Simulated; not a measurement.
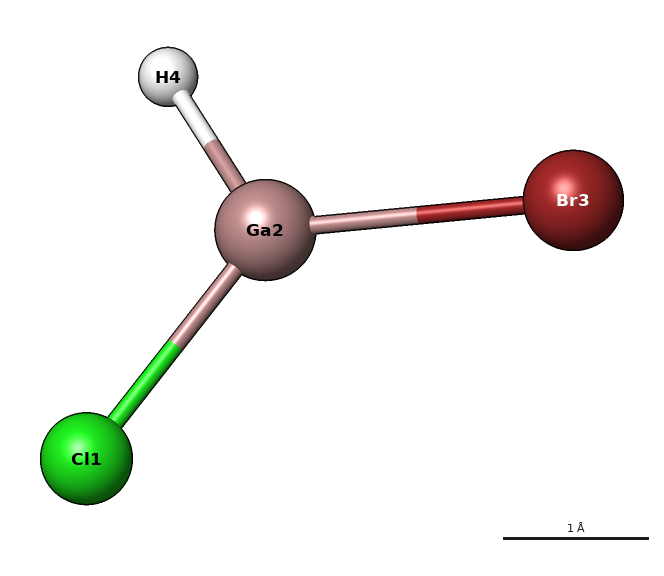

Figure made from data computed with an electronic-structure code.

Geometry: moved along internal coordinates away from the minimum.

Describe the coordination of atom 2.

Answer. Ga2 has 3 neighbours (Cl1 at 2.06, Br3 at 2.27, H4 at 1.55 Å); the arrangement is trigonal planar.

The PBE-D4/def2-TZVPP run behind this (4 atoms in its input) took 1 s of wall time on 4 threads (processor not recorded). The program was a development build.
